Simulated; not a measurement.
**Single-point calculation of SiC$_{8}$ (charge +1)**

The run: single-point calculation of SiC$_{8}$ (slab, 9 atoms in the cell, total charge +1). Method and program: DFT, PBE, dispersion d3bj, plane waves, PAW, PAW set soft_1.

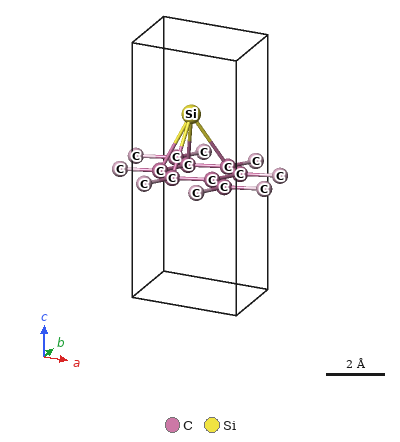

Fig. 1: The structure as given in the input (ball-and-stick view of the cell of the calculation, with the vacuum cut short, seen slightly off an axis; neighbours outside the cell are drawn fainter).

The input:
```yaml
crystal:
  lattice:
    - [4.9314011751, 0.0, 0.0]
    - [-2.4657005876, 4.2707186939, 0.0]
    - [0.0, 0.0, 15.5]
  atoms:
    - { symbol: C, position: [0.1666666667, 0.3333333333, 0.2580645161] }
    - { symbol: C, position: [0.1666666667, 0.8333333333, 0.2580645161] }
    - { symbol: C, position: [0.6666666666, 0.3333333333, 0.2580645161] }
    - { symbol: C, position: [0.6666666666, 0.8333333333, 0.2580645161] }
    - { symbol: C, position: [0.3333333333, 0.1666666667, 0.2580645161] }
    - { symbol: C, position: [0.3333333334, 0.6666666667, 0.2580645161] }
    - { symbol: C, position: [0.8333333334, 0.1666666667, 0.2580645161] }
    - { symbol: C, position: [0.8333333333, 0.6666666667, 0.2580645161] }
    - { symbol: Si, position: [0.4166666667, 0.5, 0.3870023287], spin: 2.0 }
kpoints:
  mp_grid: { grid: [6, 6, 1] }
hamiltonian:
  xc: pbe
  pseudopotentials: { kind: paw, paw: { folder: soft_1 } }
  dispersion: d3bj
scf:
  occupations: { method: gaussian, width: 0.1 }
output:
  forces: true
  eigenvalues: true
magnetization:
  spin_polarized: true
efield:
  axis: 3
  dipole_correction: true
  ramp_width: 0.04
total_charge: 1
accuracy: high
```

Machine: 1 thread of Arm Neoverse N1, 98 GiB of memory available, shared host.

Launch command:
```bash
dft run input.yaml --threads 1 --pin off --max-ram 3072MiB --backend cpu --events-out ev --progress --plain --runs-dir out
```

The program's output:
```
Error: efield: with total_charge ≠ 0 without external_charges — the saw-weighted dipole of a charged cell depends on the ramp position (the isolated-slab reference a dipole correction restores does not exist for a charged slab), so the field energy is ill-defined under the jellium convention; neutralise the cell or drop the efield: block, which crystal.periodic lets a charged slab do
```

What the run reported:

```csv
quantity,value
outcome,refused by the program
```

What went wrong:

Settings chosen away from the usual ones: total_charge set to 1; accuracy set to high; basis.ecutwfc removed. The program refused the input: “efield: with total_charge ≠ 0 without external_charges — the saw-weighted dipole of a charged cell depends on the ramp position (the isolated-slab reference a dipole correction restores does not exist for a charged slab), so the field energy is ill-defined under the jellium convention …”

The run behind this (9 atoms in its input) lasted 0.04 s of wall time on one thread of Arm Neoverse N1. The machine was shared, so the time is rough. The program was a development build.
